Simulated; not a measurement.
# Single-point calculation of Cs7BiCa8F23 (part 2 of 2)

The same run, continued: Cs7BiCa8F23 (defect cell, 39 atoms in the cell); DFT, HSE06, PAW, plane waves; cutoff 420 eV, 1×1×1 k-mesh, Fermi–Dirac smearing of 0.01 eV.

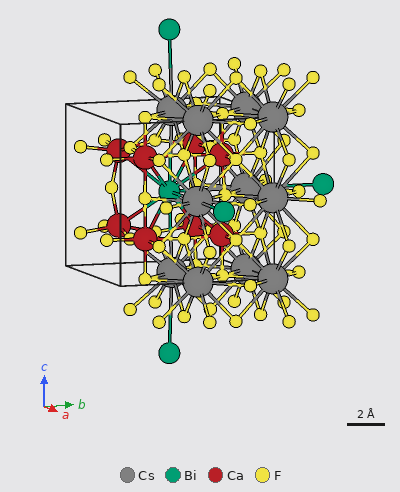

Figure 1. The structure as given in the input (ball-and-stick view of the cell of the calculation, seen slightly off an axis; bonded neighbours outside the cell are drawn too).

What the program printed, continued
```
SCF iter   1: F=—  HF=-85324.279962 eV  |F-HF|=—  |Δ(HF+E_count)|=         —  Δρ=3.46e-6 (↑3.46e-6 ↓3.17e-6)  dr2=4.93e-8  dr2_m=6.46e-8  M=1.000 μB ∫|m|=1.999 μB  β_m=0.30  ethr=8.67e-9  ⟨swp⟩=2.0  Hψ=1831  notcnv=0
preconditioner: auto → none  [insulator: Δε(μ)=1.833 eV  Ē_g=12.619 eV  σ=0.010 eV  W_gap=1.00  n_scr=170 (ndim 8)  ℏωp=18.7 eV  f_vac=0.039  D(μ)=0.00/eV (n_scr^D=0)]
SCF iter   2: F=—  HF=-85324.279962 eV  |F-HF|=—  |Δ(HF+E_count)|=   1.50e-7  Δρ=2.99e-6 (↑2.99e-6 ↓2.69e-6)  dr2=1.96e-8  dr2_m=5.08e-8  M=1.000 μB ∫|m|=1.999 μB  β_m=0.54  ethr=7.97e-12  ⟨swp⟩=8.0  Hψ=989  notcnv=0  defer=2
SCF iter   3: F=—  HF=-85324.279963 eV  |F-HF|=—  |Δ(HF+E_count)|=   1.55e-7  Δρ=1.97e-6 (↑1.97e-6 ↓1.82e-6)  dr2=1.42e-8  dr2_m=2.31e-8  M=1.000 μB ∫|m|=1.999 μB  β_m=0.77  ethr=4.01e-12 (applied; sched 3.46e-12)  ⟨swp⟩=6.0  Hψ=967  notcnv=0  defer=4
SCF iter   4: F=—  HF=-85324.279963 eV  |F-HF|=—  |Δ(HF+E_count)|=   1.81e-7  Δρ=1.46e-6 (↑1.46e-6 ↓1.37e-6)  dr2=2.48e-8  dr2_m=1.01e-8  M=1.000 μB ∫|m|=1.999 μB  β_m=0.88  ethr=4.26e-12 (applied; sched 1.17e-12)  ⟨swp⟩=7.0  Hψ=1036  notcnv=0  defer=2
SCF iter   5: F=—  HF=-85324.279963 eV  |F-HF|=—  |Δ(HF+E_count)|=   1.38e-7  Δρ=1.13e-6 (↑1.13e-6 ↓1.11e-6)  dr2=1.96e-8  dr2_m=7.27e-9  M=1.000 μB ∫|m|=1.999 μB  β_m=0.94  ethr=4.32e-12 (applied; sched 1.17e-12)  ⟨swp⟩=7.0  Hψ=1036  notcnv=0  defer=2
SCF iter   6: F=—  HF=-85324.279963 eV  |F-HF|=—  |Δ(HF+E_count)|=   2.14e-7  Δρ=1.01e-6 (↑1.01e-6 ↓9.45e-7)  dr2=1.62e-8  dr2_m=5.71e-9  M=1.000 μB ∫|m|=1.999 μB  β_m=0.97  ethr=4.16e-12 (applied; sched 1.10e-12)  ⟨swp⟩=7.5  Hψ=1008  notcnv=0  defer=2
SCF iter   7: F=—  HF=-85324.279963 eV  |F-HF|=—  |Δ(HF+E_count)|=   3.06e-7  Δρ=8.97e-7 (↑8.97e-7 ↓8.12e-7)  dr2=1.37e-8  dr2_m=3.89e-9  M=1.000 μB ∫|m|=1.999 μB  β_m=0.99  ethr=4.62e-12 (applied; sched 1.00e-12)  ⟨swp⟩=7.0  Hψ=1122  notcnv=0
SCF iter   8: F=—  HF=-85324.279964 eV  |F-HF|=—  |Δ(HF+E_count)|=   6.28e-7  Δρ=6.50e-7 (↑6.50e-7 ↓6.05e-7)  dr2=7.75e-9  dr2_m=1.57e-9  M=1.000 μB ∫|m|=1.999 μB  β_m=0.99  ethr=5.38e-12 (applied; sched 1.00e-12)  ⟨swp⟩=7.5  Hψ=1303  notcnv=0
SCF iter   9: F=—  HF=-85324.279964 eV  |F-HF|=—  |Δ(HF+E_count)|=   1.20e-7  Δρ=6.78e-7 (↑6.78e-7 ↓5.93e-7)  dr2=8.02e-9  dr2_m=1.57e-9  M=1.000 μB ∫|m|=1.999 μB  β_m=1.00  ethr=4.97e-12 (applied; sched 1.00e-12)  ⟨swp⟩=7.0  Hψ=1208  notcnv=0
SCF iter  10: F=—  HF=-85324.279964 eV  |F-HF|=—  |Δ(HF+E_count)|=   2.42e-8  Δρ=5.93e-7 (↑5.21e-7 ↓5.93e-7)  dr2=6.17e-9  dr2_m=1.36e-9  M=1.000 μB ∫|m|=1.999 μB  β_m=1.00  ethr=3.84e-12 (applied; sched 1.00e-12)  ⟨swp⟩=7.0  Hψ=926  notcnv=0
SCF iter  11: F=—  HF=-85324.279964 eV  |F-HF|=—  |Δ(HF+E_count)|=   4.01e-8  Δρ=5.08e-7 (↑5.08e-7 ↓4.63e-7)  dr2=6.03e-9  dr2_m=8.75e-10  M=1.000 μB ∫|m|=1.999 μB  β_m=1.00  ethr=3.81e-12 (applied; sched 1.00e-12)  ⟨swp⟩=7.0  Hψ=928  notcnv=0
SCF iter  12: F=—  HF=-85324.279964 eV  |F-HF|=—  |Δ(HF+E_count)|=   8.04e-8  Δρ=3.66e-7 (↑3.66e-7 ↓2.89e-7)  dr2=3.88e-9  dr2_m=1.34e-10  M=1.000 μB ∫|m|=1.999 μB  β_m=0.83  ethr=4.63e-12 (applied; sched 1.00e-12)  ⟨swp⟩=7.0  Hψ=1127  notcnv=0
SCF iter  13: F=-85324.279964 eV  HF=-85324.279964 eV  |F-HF|=1.16e-10  |Δ(HF+E_count)|=   1.42e-8  Δρ=1.07e-7 (↑1.07e-7 ↓9.17e-8)  dr2=2.36e-10  dr2_m=1.76e-11  M=1.000 μB ∫|m|=1.999 μB  ethr=4.18e-12 (applied; sched 1.00e-12)  ⟨swp⟩=7.0  Hψ=1007  notcnv=0
SCF 4 converged in 13 iterations: F = -85324.279964 eV  dr2 = 2.36e-10
  Residual-converged pass: ⟨swp⟩=3.0  Hψ=889  notcnv=0  max |occ|·‖R‖ = 2.6e-7 eV (tolerance 2.7e-7 eV)  dr2=2.49e-10  dr2_m=1.78e-11  dr2_onsite=1.29e-11  max |Δocc| = 0.0e0
hybrid outer 3: dexx = +4.931e-5 eV, tail = 9.55e-8 eV, Δε = 9.54e-4 eV (about 1.65e-4 eV left of the loop's levels), ΔF = 4.26e-4 eV/Å (tail 2.50e-4)
NSCF: frozen V_eff on 1 k-points
this state was not tested for a lower state beside it, because the functional holds exact exchange (a hybrid, or Hartree-Fock), whose exchange loop this test does not read (fock_operator); the stability check (scf.self_checks: high) cannot read this state: a pseudopotential is PAW: the check reads norm-conserving sets alone
hybrid SCF converged: 3 outer / 29 inner (+20 warm-up), last move |dexx| = 4.93e-5 eV, tail = 9.55e-8 eV
Magnetization: 1.0000 μB (160.0000 up, 159.0000 down)
Absolute magnetization: 2.0341 μB (∫|ρ↑−ρ↓|, with the PAW one-centre terms)
Spin contamination: 0.9328 ħ² per cell (⟨S²⟩ above its minimum at these occupations)
Per-site moments (μB) at R_I (Å): [(5.752497463317738e-6, 1.2659351163110286), (-6.888830462130872e-5, 1.1866989107080361), (7.93735938528973e-5, 1.222175772172782), (-0.004218942329000853, 1.2731451128338314), (0.0011853459629110647, 1.2268067497143826), (0.0040375258280803536, 1.2778305109718928), (0.0033919231358387892, 1.2717652947590052), (0.47828147431991214, 1.3339335693458818), (0.00040333
Free energy (F): -85324.279964 eV
Harris-Foulkes:  -85324.279964 eV  (|F-HF|=1.16e-10)
Internal energy: -85324.279964 eV  (E = F + TS)
E sigma→0 (E₀):  -85324.279964 eV
Fermi energy:    6.833027 (↑ 6.737395, ↓ 6.993085) eV
--- Per-component energies (eV) ---
  E_band       = -2691.353306
  E_kinetic    = 8358.521229
  E_local      = -23883.344545  (includes V_loc(G=0)·N_el)
  E_nonlocal   = 2933.570218
  E_hartree    = 8922.724527
  E_xc         = -3470.296798
  E_vxc        = -3809.751998  (∫ρ·V_xc dr)
  E_exx        = -994.833170  (= α·E_x^exact, valence–valence)
  E_paw        = -57531.350253  (= ΣΔE_a)
  E_vpaw       = -2146.177639  (= ΣTr[D̂ρ^β])
  E_aug_tail   = 0.046767  (compensation charges beyond the density's cutoff)
  E_ewald      = -19656.452431
  E_core_change = -2.865507  (= ΣΔE_core)
  E_smearing   = -0.000000  (= −TS)
  E_closure    = -0.000001  (closes the sum)
  Σ components = -85324.279964   (vs F -85324.279964, Δ=1.46e-11)
--- Forces (eV/Å), atoms counted from 1 ---
  atom   1  Cs     0.02393016     0.02293379     0.00708583
  atom   2  Cs     0.01847314     0.01501631    -0.00825362
  atom   3  Cs     0.02957114    -0.02429137    -0.01214853
  atom   4  Cs     0.04203103    -0.02359894     0.00367200
  atom   5  Cs    -0.02474445     0.03094859    -0.00805478
  atom   6  Cs    -0.02553655     0.04084783     0.00739756
  atom   7  Cs    -0.01472136    -0.01729306    -0.00159365
  atom   8  Bi    -0.01501775    -0.02907414     0.00182445
  atom   9  Ca    -0.00950357    -0.01459006    -0.08686232
  atom  10  Ca     0.00502615    -0.00677080     0.08609502
  atom  11  Ca     0.00688443     0.01462070     0.01726031
  atom  12  Ca    -0.00460002     0.00973669    -0.00568176
  atom  13  Ca     0.00818749    -0.01990164     0.00471110
  atom  14  Ca    -0.00909214    -0.01196984    -0.00600063
  atom  15  Ca    -0.01235091     0.01198404    -0.00592253
  atom  16  Ca    -0.00062533     0.00480293     0.01005530
  atom  17  F      0.03226662     0.01927107    -0.00355414
  atom  18  F     -0.00426322    -0.00699748    -0.00052568
  atom  19  F     -0.00885400     0.00699959     0.00706370
  atom  20  F     -0.00697928     0.00172479     0.00251906
  atom  21  F     -0.00644946    -0.01469196    -0.00496558
  atom  22  F      0.00308134    -0.00064856    -0.00143496
  atom  23  F     -0.02794620    -0.01620208     0.00557298
  atom  24  F      0.00108625     0.01158506     0.00334318
  atom  25  F      0.00662083    -0.00356525    -0.00651963
  atom  26  F      0.00007017    -0.00245034    -0.00081236
  atom  27  F      0.00348730     0.00894907    -0.00044534
  atom  28  F     -0.01137003    -0.01470347     0.00742805
  atom  29  F     -0.00465920    -0.02453206     0.01516518
  atom  30  F      0.00668890     0.02563162    -0.03030420
  atom  31  F      0.00782490     0.00251595     0.00405206
  atom  32  F      0.01004380     0.00359782     0.00934135
  atom  33  F     -0.00687564     0.00186372    -0.00992152
  atom  34  F      0.01960635    -0.01579198     0.03263170
  atom  35  F      0.02598446    -0.00242399    -0.03941317
  atom  36  F     -0.00138295     0.00461894    -0.00054833
  atom  37  F      0.01008998     0.00183677    -0.00151314
  atom  38  F     -0.03039697    -0.00232899     0.02079196
  atom  39  F     -0.03568756     0.01225240    -0.01142197
  max |Σ_I F_I| component: 1.13e-4 eV/Å
--- Band table (eV) ---
  k-point 0 ↑: bands = ["-36.9416", "-36.9352", "-36.5052", "-36.5043", "-36.4975", "-36.4909", "-36.4149", "-36.4111", "-20.6609", "-19.8662", "-19.8504", "-19.8434", "-19.8269", "-19.8060", "-19.8033", "-19.7896", "-19.7754", "-19.7644", "-19.7526", "-19.7481", "-19.6284", "-19.5681", "-19.5545", "-19.5348", "-19.5059", "-19.4941", "-19.4863", "-19.4611", "-19.4559", "-19.4507", "-19.4341", "-17.9900", "-17.9892", "-17.8334", "-17.7996", "-17.7545", "-16.8024", "-16.7845", "-16.7017", "-16.6059",
      "-16.5202", "-16.3878", "-16.3419", "-16.3344", "-16.2996", "-16.2962", "-16.2844", "-16.2597", "-16.0935", "-16.0676", "-16.0638", "-16.0389", "-16.0363", "-16.0331", "-16.0283", "-15.9977", "-15.7995", "-15.7914", "-15.7878", "-15.7754", "-15.5928", "-15.5862", "-15.5798", "-15.5738", "-15.5506", "-15.5460", "-15.5268", "-4.7263", "-3.1137", "-3.0715", "-2.9530", "-2.9451", "-2.9089", "-2.9005", "-2.8550", "-2.8313", "-2.7397", "-2.7059", "-2.6689", "-2.6402",
      "-2.6204", "-2.5586", "-2.5207", "-2.4777", "-2.4446", "-2.4216", "-2.4135", "-2.3713", "-2.3125", "-0.6054", "-0.3870", "-0.3026", "-0.2946", "-0.2258", "-0.2178", "-0.1631", "-0.1112", "-0.1042", "-0.0415", "0.0387", "0.0434", "0.0487", "0.0660", "0.0743", "0.1948", "0.2454", "0.2872", "0.3054", "0.3114", "0.3661", "0.3792", "0.3935", "0.4013", "0.4257", "0.4419", "0.4670", "0.4813", "0.4911", "0.5142", "0.5420",
      "0.5650", "0.5954", "0.6018", "0.6232", "0.6473", "0.6613", "0.6964", "0.7189", "0.7251", "0.7647", "0.7730", "0.7787", "0.7976", "0.8094", "0.8202", "0.8400", "0.8709", "0.8904", "0.9012", "0.9124", "0.9177", "0.9539", "0.9559", "0.9775", "1.0173", "1.0393", "1.0513", "1.0654", "1.0883", "1.1041", "1.1351", "1.1443", "1.1582", "1.1762", "1.2046", "1.2094", "1.2170", "1.2559", "5.7637", "5.8213",
      "7.6534", "9.6924", "11.5573", "11.8961", "11.9497", "12.0940", "12.1438", "12.2256", "12.2759", "12.3813", "12.4135", "12.4281", "12.4453", "12.4925", "12.5278", "12.5445", "12.5918", "12.6311", "12.6789", "12.7187", "12.7389", "12.7646", "12.7838", "12.8174", "12.8389", "12.8738", "12.9207", "12.9774", "13.0253", "13.0403", "13.0848", "13.1186", "13.1674", "13.2191", "13.2276", "13.3125", "13.3377", "13.3782", "13.5798"]
  k-point 0 ↓: bands = ["-36.9403", "-36.9338", "-36.5048", "-36.5037", "-36.4974", "-36.4906", "-36.4146", "-36.4109", "-20.6609", "-19.8520", "-19.8467", "-19.8279", "-19.8096", "-19.7933", "-19.7876", "-19.7737", "-19.7684", "-19.7512", "-19.7484", "-19.7400", "-19.6207", "-19.5608", "-19.5493", "-19.5295", "-19.4957", "-19.4845", "-19.4792", "-19.4529", "-19.4499", "-19.4456", "-19.4303", "-17.8898", "-17.8367", "-17.8142", "-17.6318", "-17.6270", "-16.7985", "-16.7885", "-16.7003", "-16.6013",
      "-16.5202", "-16.3878", "-16.3396", "-16.3334", "-16.2981", "-16.2950", "-16.2823", "-16.2589", "-16.0928", "-16.0673", "-16.0634", "-16.0383", "-16.0358", "-16.0325", "-16.0281", "-15.9974", "-15.7977", "-15.7903", "-15.7858", "-15.7725", "-15.5919", "-15.5860", "-15.5790", "-15.5720", "-15.5483", "-15.5447", "-15.5262", "-3.9491", "-3.1137", "-3.0685", "-2.9488", "-2.9440", "-2.9031", "-2.9006", "-2.8536", "-2.8282", "-2.7380", "-2.7047", "-2.6674", "-2.6348",
      "-2.6153", "-2.5575", "-2.5169", "-2.4746", "-2.4376", "-2.4177", "-2.4114", "-2.3701", "-2.3108", "-0.6036", "-0.3835", "-0.2982", "-0.2906", "-0.2227", "-0.2145", "-0.1595", "-0.1043", "-0.0989", "-0.0367", "0.0434", "0.0494", "0.0557", "0.0784", "0.0999", "0.2154", "0.2682", "0.3011", "0.3182", "0.3251", "0.3729", "0.3971", "0.4002", "0.4214", "0.4438", "0.4533", "0.4801", "0.4892", "0.5049", "0.5188", "0.5504",
      "0.5746", "0.6088", "0.6184", "0.6552", "0.6636", "0.6731", "0.7133", "0.7288", "0.7360", "0.7740", "0.7836", "0.7916", "0.8077", "0.8201", "0.8299", "0.8499", "0.8893", "0.8962", "0.9100", "0.9280", "0.9353", "0.9627", "0.9670", "0.9830", "1.0262", "1.0493", "1.0709", "1.0819", "1.0999", "1.1210", "1.1445", "1.1583", "1.1769", "1.1809", "1.2129", "1.2219", "1.2272", "1.2649", "6.0126", "7.9736",
      "8.0299", "9.7000", "11.5734", "11.9035", "11.9581", "12.1217", "12.1495", "12.2514", "12.2863", "12.3893", "12.4192", "12.4421", "12.4556", "12.5063", "12.5426", "12.5736", "12.6005", "12.6446", "12.7137", "12.7335", "12.7557", "12.7762", "12.8293", "12.8449", "12.8553", "12.9073", "12.9419", "13.0029", "13.0285", "13.0725", "13.1118", "13.1202", "13.1992", "13.2376", "13.2491", "13.3375", "13.3584", "13.4005", "13.5982"]
--- Löwdin populations: 39 sites ---
  site symbol       q [e]    m [muB]
     0     Cs      8.0980     0.0000
     1     Cs      8.0977    -0.0001
     2     Cs      8.0987     0.0000
     3     Cs      8.1097    -0.0168
     4     Cs      8.0991     0.0015
     5     Cs      8.1084     0.0150
     6     Cs      8.1088     0.0144
     7     Bi     14.9285     0.9092
     8     Ca      8.2354     0.0023
     9     Ca      8.2335     0.0043
    10     Ca      8.2437     0.0005
    11     Ca      8.2432     0.0020
    12     Ca      8.2438     0.0024
    13     Ca      8.2431     0.0010
    14     Ca      8.2475     0.0015
    15     Ca      8.2493     0.0010
    16      F      7.7910     0.0001
    17      F      7.8009     0.0001
    18      F      7.7897    -0.0004
    19      F      7.8010     0.0001
    20      F      7.7902    -0.0005
    21      F      7.8006     0.0001
    22      F      7.7985     0.0001
    23      F      7.8003     0.0001
    24      F      7.8005     0.0001
    25      F      7.8012     0.0000
    26      F      7.8011     0.0000
    27      F      7.7976     0.0132
    28      F      7.7952     0.0152
    29      F      7.7940     0.0168
    30      F      7.7966     0.0144
    31      F      7.8003     0.0001
    32      F      7.8005     0.0002
    33      F      7.7974    -0.0007
    34      F      7.7955     0.0027
    35      F      7.8013     0.0001
    36      F      7.8012     0.0001
    37      F      7.7946     0.0019
    38      F      7.7966    -0.0018
  spilling = 0.006475 (of n_electrons = 319.000000)
```

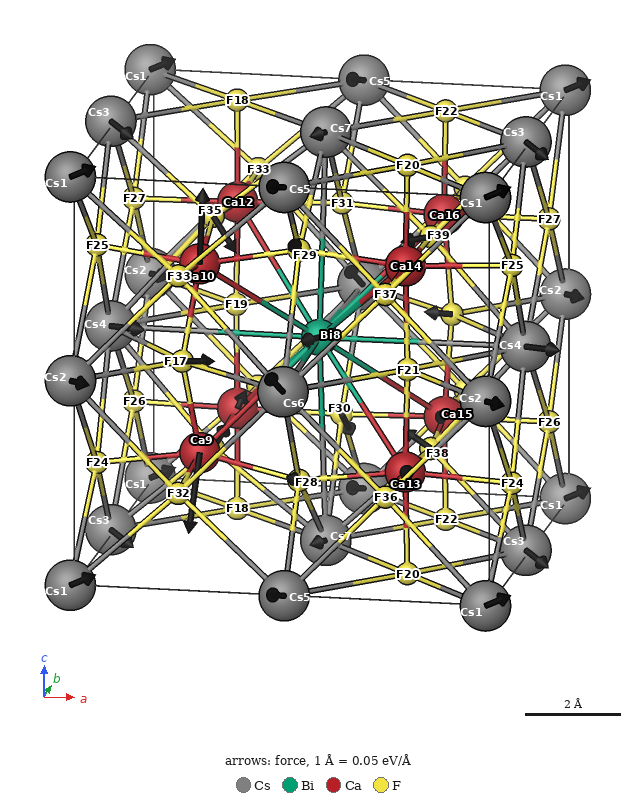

Figure 2. Forces on the atoms as black arrows (ball-and-stick view of the cell of the calculation, seen slightly off an axis; atoms are numbered from 1 in the order of the input); the smallest are left out. The largest act on Ca9, Ca10 (0.09 eV/Å); Cs4, Cs6 (0.05 eV/Å); F35 (0.05 eV/Å); F34 (0.04 eV/Å), among others. 

Key numbers

- outcome: converged
- electrons treated: 319
- free energy: −85324.2800 eV
- Fermi energy: 6.833 eV
- net moment of the cell: 1.00 μB
- largest force (length of the vector): 0.089 eV/Å
- wall time: 2.2 min (CPU time 22 min)
- peak memory: 3.6 GiB

The program warns: no lower state was ruled out. Spin–orbit coupling is left out, which matters for Bi. The k-point mesh may be coarse for a cell of this size, so the results may not be converged.
